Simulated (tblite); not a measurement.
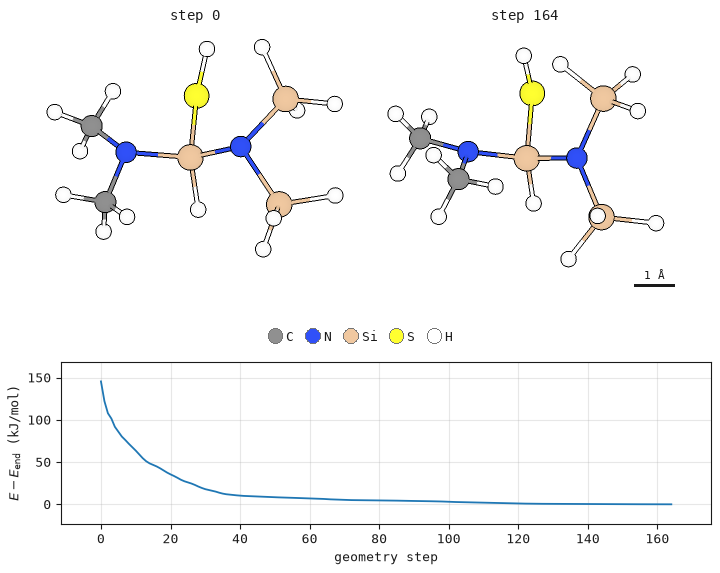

First and last geometry of a relaxation of C₂H₁₄N₂SSi₃, with the history of the run. The picture is a ball-and-stick view, seen from a free direction.

All numbers below come from tblite 0.8.0, GFN2-xTB geometry optimisation, gas phase. 

Question: What do the curves and the structures tell?

Answer: It converged. An H atom moves most after the best rigid fit: 1.59 Å. By element the largest moves are H 1.59 Å, C 0.90 Å, N 0.71 Å, Si 0.66 Å, S 0.51 Å. Among the contacts that change: S–Si 3.045 → 3.584 Å, H–S 1.412 → 1.323 Å, N–Si 1.796 → 1.716 Å, N–Si 1.796 → 1.742 Å. Bond angles that change, for instance: Si–N–Si 105.4° → 119.9°, C–N–Si 109.2° → 122.0°, Si–N–Si 108.8° → 120.1°. Among other motions, groups turn about S–Si by about 25°. Over 164 geometry steps the energy falls by 145.5 kJ/mol. The run took 6.9 s on 1 thread of Intel(R) Xeon(R) Processor @ 2.50GHz, with other jobs on the host.

| step | E − E(0), kJ/mol |
| --- | --- |
| 0 | 0.00 |
| 1 | -23.46 |
| 2 | -37.70 |
| 3 | -44.02 |
| 4 | -53.75 |
| 5 | -59.42 |
| 6 | -65.28 |
| 7 | -69.38 |
| 8 | -73.78 |
| 9 | -77.86 |
| 10 | -81.92 |
| 18 | -105.42 |
| 26 | -120.89 |
| 34 | -131.76 |
| 42 | -135.73 |
| 51 | -137.29 |
| 59 | -138.40 |
| 67 | -139.80 |
| 75 | -140.73 |
| 83 | -141.05 |
| 91 | -141.60 |
| 99 | -142.36 |
| 107 | -143.32 |
| 115 | -144.21 |
| 123 | -144.76 |
| 132 | -145.07 |
| 140 | -145.14 |
| 148 | -145.33 |
| 156 | -145.45 |
| 164 | -145.51 |
